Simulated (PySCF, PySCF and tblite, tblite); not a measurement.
# C7H9FO: conformers and averaged spectra, part 2 of 3

PySCF and tblite. Atoms count from 0.

## 6. Couplings, conformer 2: B3LYP/pcJ-1+6-31G*

The job: settings as JSON, then the geometry in Å.

```
{"job": {"xc": "B3LYP", "basis": {"default": "6-31G*", "H": "pcJ-1", "F": "pcJ-1"}, "nuclei": ["H", "F", "P", "Si", "B"], "kind": "j"}, "charge": 0, "multiplicity": 1}
C     -1.653550     0.004887     0.713828
C     -0.851214    -0.218890    -0.566031
C      0.135816    -1.379800    -0.405879
C      1.295644    -1.007908     0.451361
C      1.653440     0.259072     0.653567
F      2.700784     0.539668     1.456927
C      0.976210     1.427333     0.051409
O      1.268483     2.569016     0.309820
C     -0.086632     1.046349    -0.957327
H     -0.995438     0.234936     1.548030
H     -2.344851     0.834232     0.586247
H     -2.229161    -0.883705     0.962743
H     -1.551793    -0.464229    -1.371647
H     -0.368020    -2.249366     0.021290
H      0.515560    -1.680842    -1.388903
H      1.860348    -1.802893     0.917578
H      0.428345     0.885326    -1.909844
H     -0.762731     1.893131    -1.084827
```

Log:

```text
coarse grid: 15360 points
cycle   1  E = -447.0827192438  dE =  1.387e+00  |g| = 9.732e-01  |ddm| = 3.872e+00
cycle   2  E = -446.4416959997  dE =  6.410e-01  |g| = 2.031e+00  |ddm| = 2.999e+00
cycle   3  E = -447.2583986730  dE = -8.167e-01  |g| = 2.746e-01  |ddm| = 2.385e+00
cycle   4  E = -447.2741196055  dE = -1.572e-02  |g| = 1.089e-01  |ddm| = 3.487e-01
cycle   5  E = -447.2764292986  dE = -2.310e-03  |g| = 4.285e-02  |ddm| = 1.282e-01
cycle   6  E = -447.2768905191  dE = -4.612e-04  |g| = 1.099e-02  |ddm| = 4.920e-02
cycle   7  E = -447.2769182720  dE = -2.775e-05  |g| = 3.268e-03  |ddm| = 1.128e-02
cycle   8  E = -447.2769203661  dE = -2.094e-06  |g| = 8.865e-04  |ddm| = 3.154e-03
final grid: 149616 points
cycle   9  E = -447.2221304808  dE = -8.044e-05  |g| = 9.142e-03  |ddm| = 3.337e-02
cycle  10  E = -447.2220980368  dE =  3.244e-05  |g| = 1.565e-02  |ddm| = 1.978e-02
cycle  11  E = -447.2221473126  dE = -4.928e-05  |g| = 2.968e-03  |ddm| = 1.443e-02
cycle  12  E = -447.2221491071  dE = -1.795e-06  |g| = 5.023e-04  |ddm| = 2.936e-03
cycle  13  E = -447.2221491442  dE = -3.708e-08  |g| = 2.132e-04  |ddm| = 5.183e-04
cycle  14  E = -447.2221491516  dE = -7.492e-09  |g| = 5.082e-05  |ddm| = 1.957e-04
cycle  15  E = -447.2221491521  dE = -4.637e-10  |g| = 2.302e-05  |ddm| = 6.329e-05
converged SCF energy = -447.2221491521

Indirect spin-spin couplings (Hz)
  i      j    bonds     total        FC       PSO       DSO        SD
  5 F    9 H    6      0.341    -0.069     0.259     0.199    -0.048
  5 F   10 H    6     -0.300    -0.118     0.673    -0.842    -0.014
  5 F   12 H    5      0.916     1.714     0.625    -1.371    -0.050
  5 F   13 H    4      3.779     4.216     0.827    -1.164    -0.100
  5 F   14 H    4      8.977     8.903     0.901    -1.095     0.269
  5 F   15 H    3     12.693    17.646    -3.977     0.023    -0.999
  5 F   16 H    4     -0.782    -0.291     0.523    -0.978    -0.036
  5 F   17 H    4      5.449     5.766     0.872    -1.376     0.187
  9 H   10 H    2    -14.073   -13.704     1.813    -2.182         -
  9 H   11 H    2    -13.735   -13.347     1.841    -2.230         -
  9 H   12 H    3     14.134    14.982     1.752    -2.600         -
  9 H   13 H    4     -0.292    -0.276    -0.028     0.012         -
  9 H   14 H    4     -0.970    -0.464     1.140    -1.646         -
  9 H   16 H    4     -0.955    -0.469     1.106    -1.592         -
  9 H   17 H    4     -0.316    -0.227     0.203    -0.293         -
 10 H   11 H    2    -14.177   -13.722     2.004    -2.459         -
 10 H   12 H    3      3.628     3.667     0.187    -0.226         -
 10 H   13 H    4     -0.216     0.215     1.004    -1.435         -
 10 H   14 H    4      1.225     1.696     1.232    -1.703         -
 10 H   15 H    5     -0.229     0.203     0.967    -1.399         -
 10 H   16 H    4     -0.453    -0.057     0.971    -1.367         -
 10 H   17 H    4      0.328    -0.174    -1.129     1.631         -
 11 H   12 H    3      4.038     4.060     0.156    -0.179         -
 11 H   13 H    4      0.298    -0.199    -1.142     1.638         -
 11 H   14 H    4     -0.272     0.089     0.894    -1.255         -
 11 H   15 H    5     -0.152     0.029     0.407    -0.588         -
 11 H   16 H    4      2.095     2.565     1.241    -1.710         -
 11 H   17 H    4     -0.267     0.141     0.964    -1.373         -
 12 H   13 H    3      1.877     1.958     0.329    -0.409         -
 12 H   14 H    3      5.824     5.643    -0.141     0.321         -
 12 H   15 H    4      0.803     1.301     1.203    -1.701         -
 12 H   16 H    3      4.932     4.827    -0.004     0.109         -
 12 H   17 H    3      3.213     3.189     0.116    -0.092         -
 13 H   14 H    2    -19.862   -19.664     1.692    -1.890         -
 13 H   15 H    3      8.151     8.053     0.020     0.078         -
 13 H   16 H    4     -0.714    -0.280     1.063    -1.497         -
 13 H   17 H    4      1.232     1.729     1.251    -1.748         -
 14 H   15 H    3      3.336     3.600     0.672    -0.935         -
 14 H   16 H    4      0.584     0.123    -1.040     1.501         -
 14 H   17 H    4     -0.784    -0.381     0.977    -1.381         -
 15 H   16 H    5     -0.459    -0.029     0.793    -1.224         -
 15 H   17 H    5     -0.813    -0.230     1.199    -1.781         -
 16 H   17 H    2    -16.946   -16.804     1.595    -1.737         -
```

It took 2.5 min on 1 thread of Intel Xeon at 2.50GHz, shared host; peak memory 1 GiB.

This run: HOMO -6.92 eV, LUMO -1.63 eV; dipole 4.55 D.

## 7. Averages: properties at PBE0/pcSseg-1

The job: settings as JSON, then the geometry in Å.

```
{"job": {"study": "conf", "smiles": "C[C@@H]1CC=C(F)C(=O)C1", "search": {"seed": 4867, "n_embed": 60, "ff_keep": 14, "window": 2.0, "nmax": 5, "temps": [150, 200, 220, 298.15, 320], "t_ref": 298.15, "order": 0.001, "w0": 100.0}, "level": {"nmr": {"xc": "PBE0", "basis": "pcSseg-1"}, "j": {"xc": "B3LYP", "basis": {"default": "6-31G*", "H": "pcJ-1", "F": "pcJ-1"}, "nuclei": ["H", "F", "P", "Si", "B"]}}, "kind": "conf"}, "charge": 0, "multiplicity": 1}
C     -2.189141    -0.127798    -0.144857
C     -0.736011     0.037552     0.287818
C     -0.063795     1.186838    -0.466436
C      1.391887     1.257652    -0.160310
C      2.070524     0.205861     0.296078
F      3.383354     0.327814     0.581078
C      1.491582    -1.137742     0.511558
O      2.113549    -2.060580     0.977781
C      0.054374    -1.248572     0.049654
H     -2.667179    -0.923461     0.420757
H     -2.743593     0.792386     0.023461
H     -2.247162    -0.376159    -1.202504
H     -0.710292     0.266565     1.359145
H     -0.190567     1.040420    -1.545401
H     -0.538100     2.137631    -0.214597
H      1.904178     2.196352    -0.317071
H     -0.408259    -2.097998     0.554575
H      0.075892    -1.470445    -1.022385
```

Log:

```text
conformer  sym    E(xTB)   E(DFT)   G(298.15 K)  weight  dipole/D
    1     C1      0.000    0.000    0.000   0.8088    4.778
    2     C1      0.152    0.719    0.855   0.1911    4.733

mean shielding (ppm) by class
class atoms           150 K      200 K      220 K   298.15 K      320 K
  0 C  0            163.128    163.383    163.478    163.784    163.853
  1 C  1            151.397    151.507    151.547    151.679    151.709
  2 C  2            150.629    150.707    150.736    150.829     150.85
  3 C  3             54.033     54.181     54.236     54.414     54.454
  4 C  4             22.192     22.239     22.256     22.312     22.325
  5 F  5            300.773    300.732    300.716    300.667    300.656
  6 C  6             -7.859     -7.839     -7.832     -7.808     -7.803
  7 O  7           -326.107   -326.736   -326.969   -327.723   -327.893
  8 C  8            135.579     135.67    135.704    135.814    135.838
  9 H  9,10,11         30.6     30.598     30.597     30.595     30.594
 10 H  12            29.746     29.732     29.727      29.71     29.707
 11 H  13            29.535     29.535     29.534     29.534     29.534
 12 H  14            29.395     29.362      29.35     29.312     29.303
 13 H  15             25.03     25.041     25.046      25.06     25.063
 14 H  16            29.311       29.3     29.296     29.282     29.279
 15 H  17            29.658      29.64     29.633     29.611     29.607
```

The search (ETKDG and KDG, MMFF94s, GFN2-xTB) embedded 60 structures, kept 2 distinct ones after the force field and 2 after xTB; 2 were carried on (window 2.0 kcal/mol at the search's own energies). Energies: PBE0/pcSseg-1 with D3(BJ).

The conformers at 298 K:

```csv
no.,group,mirror pair,ΔE xTB,ΔE DFT,ΔG,weight (%),μ (D),"A, B, C (GHz)"
1,C1,no,0.00,0.00,0.00,80.9,4.78,"2.90, 1.27, 0.92"
2,C1,no,0.15,0.72,0.85,19.1,4.73,"2.39, 1.51, 1.13"
```

Energies in kcal/mol. ΔG holds xTB vibrations and rotation, symmetry numbers and mirror pairs.

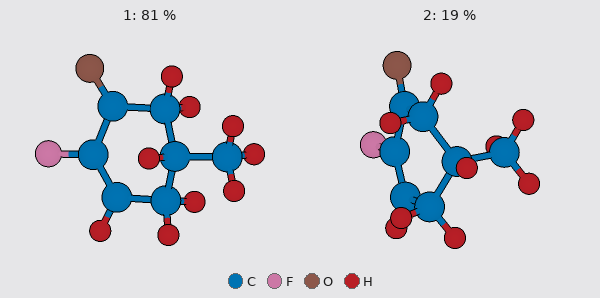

Conformers, most populated first.

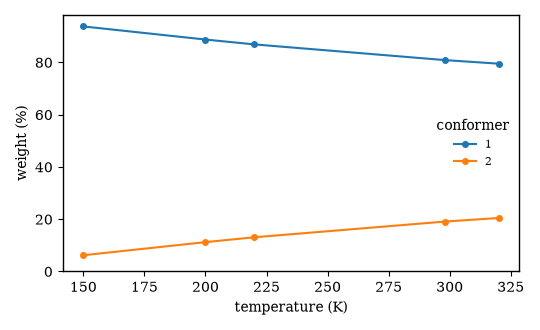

Weights against temperature.

Other ways of weighting, at the same temperature:

```csv
scheme,1,2,mean μ (D)
DFT free energy,81,19,4.77
"DFT energy, symmetry counted",77,23,4.77
DFT energy alone,77,23,4.77
"xTB energy, symmetry counted",56,44,4.76
xTB free energy,62,38,4.76
lowest conformer only,100,0,4.78
equal weights,50,50,4.75
```

Shifts against references run at the same level ($^{19}$F CFCl3 170.9, $^{17}$O H2O 336.1, $^{13}$C TMS 186.9, $^{1}$H TMS 31.72 ppm of shielding), by class of atoms, at 298 K:

```csv
atoms,environment,no. 1,no. 2,average
C6,ketone carbonyl carbon,194.8,194.4,194.7
C4,α carbon of a C=C–C=O unit,164.8,163.9,164.6
C3,β carbon of a C=C–C=O unit,133.1,130.1,132.5
C8,sp3 CH2 α to a carbonyl,51.5,49.6,51.1
C2,allylic sp3 CH2,36.4,34.8,36.1
C1,sp3 CH in a ring,35.7,33.5,35.2
C0,methyl carbon,24.1,19.0,23.1
H15,hydrogen on a β carbon of a C=C–C=O unit,6.70,6.47,6.66
H16,hydrogen on an sp3 CH2 α to a carbonyl,2.39,2.61,2.43
H14,hydrogen on an allylic sp3 CH2,2.28,2.93,2.40
H13,hydrogen on an allylic sp3 CH2,2.18,2.19,2.18
H17,hydrogen on an sp3 CH2 α to a carbonyl,2.04,2.40,2.11
H12,hydrogen on an sp3 CH in a ring,1.95,2.23,2.01
"H9, H10, H11",hydrogen on a methyl carbon,1.11,1.15,1.12
F5,vinylic fluorine,-129.9,-129.1,-129.7
O7,ketone oxygen,661.4,673.9,663.8
```

Couplings (Hz, B3LYP/pcJ-1+6-31G*; one pair named for each class), from conformers that hold 100 % of the weight:

```csv
pair,bonds,no. 1,no. 2,average
H13–H14,2,-19.3,-19.9,-19.4
H16–H17,2,-16.8,-16.9,-16.9
H9–H10,2,-13.9,-14.0,-13.9
F5–H15,3,12.3,12.7,12.4
H12–H17,3,13.7,3.2,11.7
H12–H13,3,10.5,1.9,8.8
H14–H15,3,8.2,3.3,7.3
H9–H12,3,6.6,7.3,6.7
H12–H14,3,4.2,5.8,4.5
H13–H15,3,3.1,8.2,4.1
H12–H16,3,3.4,4.9,3.6
F5–H13,4,8.5,3.8,7.6
F5–H14,4,3.5,9.0,4.5
F5–H16,4,5.2,-0.8,4.1
H14–H16,4,1.3,0.6,1.1
H13–H17,4,0.7,1.2,0.8
H14–H17,4,-0.8,-0.8,-0.8
H13–H16,4,-0.8,-0.7,-0.8
H12–H15,4,-0.9,0.8,-0.6
```

Effective distances for nuclear Overhauser effects, ⟨r⁻⁶⟩^(−1/6) over all pairs of two classes (Å): H13···H14 1.76; H16···H17 1.76; H12···H14 2.44; H14···H15 2.48; H12···H16 2.50; H9···H12 2.60; H13···H15 2.63; H13···H17 2.67.

## 8. Shieldings, conformer 1: PW91/pcSseg-1 in chloroform

The job: settings as JSON, then the geometry in Å.

```
{"job": {"xc": "PW91", "basis": "pcSseg-1", "solvent": "chloroform", "kind": "nmr", "pop": false}, "charge": 0, "multiplicity": 1}
C     -2.189141    -0.127798    -0.144857
C     -0.736011     0.037552     0.287818
C     -0.063795     1.186838    -0.466436
C      1.391887     1.257652    -0.160310
C      2.070524     0.205861     0.296078
F      3.383354     0.327814     0.581078
C      1.491582    -1.137742     0.511558
O      2.113549    -2.060580     0.977781
C      0.054374    -1.248572     0.049654
H     -2.667179    -0.923461     0.420757
H     -2.743593     0.792386     0.023461
H     -2.247162    -0.376159    -1.202504
H     -0.710292     0.266565     1.359145
H     -0.190567     1.040420    -1.545401
H     -0.538100     2.137631    -0.214597
H      1.904178     2.196352    -0.317071
H     -0.408259    -2.097998     0.554575
H      0.075892    -1.470445    -1.022385
```

Log:

```text
coarse grid: 15360 points
cycle   1  E = -446.7100151923  dE =  1.153e+00  |g| = 1.022e+00  |ddm| = 3.978e+00
cycle   2  E = -445.8261449790  dE =  8.839e-01  |g| = 2.297e+00  |ddm| = 3.974e+00
cycle   3  E = -446.8722083794  dE = -1.046e+00  |g| = 4.373e-01  |ddm| = 3.354e+00
cycle   4  E = -446.9129935869  dE = -4.079e-02  |g| = 1.322e-01  |ddm| = 4.915e-01
cycle   5  E = -446.9149567965  dE = -1.963e-03  |g| = 9.095e-02  |ddm| = 1.920e-01
cycle   6  E = -446.9170871119  dE = -2.130e-03  |g| = 2.282e-02  |ddm| = 1.020e-01
cycle   7  E = -446.9172110746  dE = -1.240e-04  |g| = 6.766e-03  |ddm| = 2.411e-02
cycle   8  E = -446.9172209162  dE = -9.842e-06  |g| = 1.535e-03  |ddm| = 6.851e-03
final grid: 149616 points
cycle   9  E = -447.0192082649  dE = -4.399e-05  |g| = 1.837e-02  |ddm| = 5.571e-02
cycle  10  E = -447.0188414647  dE =  3.668e-04  |g| = 4.631e-02  |ddm| = 5.327e-02
cycle  11  E = -447.0192688243  dE = -4.274e-04  |g| = 7.273e-03  |ddm| = 4.364e-02
cycle  12  E = -447.0192801044  dE = -1.128e-05  |g| = 8.646e-04  |ddm| = 6.550e-03
cycle  13  E = -447.0192802061  dE = -1.017e-07  |g| = 3.514e-04  |ddm| = 1.011e-03
cycle  14  E = -447.0192802310  dE = -2.487e-08  |g| = 7.380e-05  |ddm| = 3.669e-04
cycle  15  E = -447.0192802321  dE = -1.068e-09  |g| = 3.436e-05  |ddm| = 9.675e-05
cycle  16  E = -447.0192802323  dE = -2.294e-10  |g| = 1.638e-05  |ddm| = 4.023e-05
converged SCF energy = -447.0192802323

GIAO shielding tensors (ppm)
atom      isotropic    diamagn.    paramagn.     s11        s22        s33       span
  0 C      157.071     245.722     -88.650    140.208    147.265    183.740     43.532
  1 C      142.064     247.827    -105.763    128.964    143.090    154.137     25.173
  2 C      142.089     251.136    -109.047    126.761    141.792    157.715     30.955
  3 C       44.259     259.071    -214.811    -53.798     40.592    145.984    199.783
  4 C       17.865     254.179    -236.314    -65.830     48.757     70.669    136.499
  5 F      287.865     472.178    -184.314    191.913    283.622    388.059    196.146
  6 C      -15.103     249.742    -264.845    -98.224    -35.542     88.458    186.682
  7 O     -271.348     394.927    -666.275   -858.051   -328.433    372.440   1230.490
  8 C      127.192     254.554    -127.362    107.809    121.617    152.150     44.342
  9 H       30.450      29.310       1.140     26.207     28.118     37.027     10.820
 10 H       30.395      29.239       1.156     26.213     28.113     36.859     10.646
 11 H       30.673      30.097       0.576     27.581     28.890     35.548      7.967
 12 H       29.435      33.004      -3.569     26.788     28.241     33.276      6.488
 13 H       29.227      31.457      -2.230     25.809     28.694     33.178      7.369
 14 H       29.091      31.006      -1.915     24.682     28.082     34.509      9.828
 15 H       24.669      29.142      -4.473     22.422     23.563     28.022      5.600
 16 H       29.289      32.017      -2.728     25.526     28.964     33.376      7.851
 17 H       29.315      32.017      -2.702     27.468     28.235     32.242      4.774
```

Run time: 83 s. Hardware: 1 thread of Intel Xeon at 2.50GHz, shared host; peak memory 0.92 GiB.

In short: HOMO -5.95 eV, LUMO -2.63 eV; dipole 5.59 D.

## 9. Single-point energy, conformer 1: HSE06/pcseg-1 in chloroform

The job, as its differences from that of step 8:

```diff
@@ -1,2 +1,2 @@
-{"job": {"xc": "PW91", "basis": "pcSseg-1", "solvent": "chloroform", "kind": "nmr", "pop": false}, "charge": 0, "multiplicity": 1}
+{"job": {"xc": "HSE06", "basis": "pcseg-1", "solvent": "chloroform", "kind": "sp"}, "charge": 0, "multiplicity": 1}
 C     -2.189141    -0.127798    -0.144857
```

Log:

```text
coarse grid: 15360 points
cycle   1  E = -446.4568684638  dE =  1.353e+00  |g| = 8.226e-01  |ddm| = 4.388e+00
cycle   2  E = -446.0507299951  dE =  4.061e-01  |g| = 1.652e+00  |ddm| = 2.715e+00
cycle   3  E = -446.5864029122  dE = -5.357e-01  |g| = 1.886e-01  |ddm| = 2.059e+00
cycle   4  E = -446.5938040380  dE = -7.401e-03  |g| = 7.132e-02  |ddm| = 2.553e-01
cycle   5  E = -446.5948232948  dE = -1.019e-03  |g| = 2.690e-02  |ddm| = 9.355e-02
cycle   6  E = -446.5950050026  dE = -1.817e-04  |g| = 6.589e-03  |ddm| = 3.394e-02
cycle   7  E = -446.5950147705  dE = -9.768e-06  |g| = 2.093e-03  |ddm| = 7.659e-03
final grid: 149616 points
cycle   8  E = -446.6712101471  dE = -4.517e-05  |g| = 9.834e-03  |ddm| = 4.193e-02
cycle   9  E = -446.6711808223  dE =  2.932e-05  |g| = 1.580e-02  |ddm| = 2.299e-02
cycle  10  E = -446.6712291605  dE = -4.834e-05  |g| = 2.432e-03  |ddm| = 1.580e-02
cycle  11  E = -446.6712303698  dE = -1.209e-06  |g| = 3.361e-04  |ddm| = 2.653e-03
cycle  12  E = -446.6712303881  dE = -1.825e-08  |g| = 1.342e-04  |ddm| = 4.382e-04
cycle  13  E = -446.6712303915  dE = -3.477e-09  |g| = 2.721e-05  |ddm| = 1.382e-04
cycle  14  E = -446.6712303917  dE = -1.448e-10  |g| = 1.185e-05  |ddm| = 4.167e-05
converged SCF energy = -446.6712303917
```

It took 54 s on 1 thread of Intel Xeon at 2.50GHz, shared host; peak memory 0.89 GiB.

In short: HOMO -7.19 eV, LUMO -2.06 eV; dipole 5.96 D.

## 10. Shieldings, conformer 2: PW91/pcSseg-1 in chloroform

The job: settings as JSON, then the geometry in Å.

```
{"job": {"xc": "PW91", "basis": "pcSseg-1", "solvent": "chloroform", "kind": "nmr", "pop": false}, "charge": 0, "multiplicity": 1}
C     -1.653550     0.004887     0.713828
C     -0.851214    -0.218890    -0.566031
C      0.135816    -1.379800    -0.405879
C      1.295644    -1.007908     0.451361
C      1.653440     0.259072     0.653567
F      2.700784     0.539668     1.456927
C      0.976210     1.427333     0.051409
O      1.268483     2.569016     0.309820
C     -0.086632     1.046349    -0.957327
H     -0.995438     0.234936     1.548030
H     -2.344851     0.834232     0.586247
H     -2.229161    -0.883705     0.962743
H     -1.551793    -0.464229    -1.371647
H     -0.368020    -2.249366     0.021290
H      0.515560    -1.680842    -1.388903
H      1.860348    -1.802893     0.917578
H      0.428345     0.885326    -1.909844
H     -0.762731     1.893131    -1.084827
```

Log:

```text
coarse grid: 15360 points
cycle   1  E = -446.7089808261  dE =  1.155e+00  |g| = 1.022e+00  |ddm| = 3.952e+00
cycle   2  E = -445.8339431199  dE =  8.750e-01  |g| = 2.285e+00  |ddm| = 3.931e+00
cycle   3  E = -446.8704459491  dE = -1.037e+00  |g| = 4.425e-01  |ddm| = 3.320e+00
cycle   4  E = -446.9118924694  dE = -4.145e-02  |g| = 1.328e-01  |ddm| = 4.859e-01
cycle   5  E = -446.9139840035  dE = -2.092e-03  |g| = 8.858e-02  |ddm| = 1.850e-01
cycle   6  E = -446.9159699940  dE = -1.986e-03  |g| = 2.403e-02  |ddm| = 1.014e-01
cycle   7  E = -446.9161107117  dE = -1.407e-04  |g| = 6.514e-03  |ddm| = 2.429e-02
cycle   8  E = -446.9161199817  dE = -9.270e-06  |g| = 1.481e-03  |ddm| = 6.709e-03
final grid: 149616 points
cycle   9  E = -447.0171620908  dE = -5.165e-05  |g| = 1.757e-02  |ddm| = 6.267e-02
cycle  10  E = -447.0168166058  dE =  3.455e-04  |g| = 4.473e-02  |ddm| = 5.022e-02
cycle  11  E = -447.0172182138  dE = -4.016e-04  |g| = 6.877e-03  |ddm| = 4.130e-02
cycle  12  E = -447.0172282455  dE = -1.003e-05  |g| = 8.750e-04  |ddm| = 6.265e-03
cycle  13  E = -447.0172283455  dE = -9.999e-08  |g| = 3.864e-04  |ddm| = 1.053e-03
cycle  14  E = -447.0172283760  dE = -3.049e-08  |g| = 7.703e-05  |ddm| = 3.923e-04
cycle  15  E = -447.0172283769  dE = -9.488e-10  |g| = 4.355e-05  |ddm| = 9.710e-05
cycle  16  E = -447.0172283773  dE = -4.258e-10  |g| = 1.411e-05  |ddm| = 4.755e-05
converged SCF energy = -447.0172283773

GIAO shielding tensors (ppm)
atom      isotropic    diamagn.    paramagn.     s11        s22        s33       span
  0 C      162.440     248.132     -85.692    137.739    163.647    185.932     48.194
  1 C      144.505     248.041    -103.536    133.531    146.755    153.228     19.697
  2 C      143.437     250.107    -106.670    131.756    141.133    157.423     25.668
  3 C       47.374     259.606    -212.232    -52.571     48.807    145.885    198.456
  4 C       18.829     252.859    -234.031    -66.479     51.510     71.455    137.933
  5 F      286.685     472.514    -185.829    195.007    285.512    379.537    184.530
  6 C      -14.554     250.062    -264.616    -98.363    -37.696     92.397    190.760
  7 O     -283.349     396.251    -679.600   -887.007   -338.400    375.360   1262.367
  8 C      128.783     252.870    -124.088    113.371    125.977    147.000     33.629
  9 H       30.079      31.133      -1.054     25.839     30.911     33.487      7.648
 10 H       30.660      30.224       0.436     26.437     28.486     37.058     10.621
 11 H       30.672      30.036       0.635     26.400     28.192     37.423     11.023
 12 H       29.165      31.482      -2.317     25.992     26.737     34.766      8.774
 13 H       29.154      30.726      -1.572     25.491     27.558     34.413      8.922
 14 H       28.443      29.983      -1.539     24.678     26.579     34.073      9.395
 15 H       24.914      29.542      -4.628     22.544     24.208     27.990      5.447
 16 H       28.693      30.594      -1.901     26.154     26.839     33.086      6.932
 17 H       29.263      31.371      -2.108     25.912     28.389     33.488      7.576
```

It took 86 s on 1 thread of Intel Xeon at 2.50GHz, shared host; peak memory 1 GiB.

Key values: HOMO -5.95 eV, LUMO -2.65 eV; dipole 5.57 D.

[end of part 2 of 3]
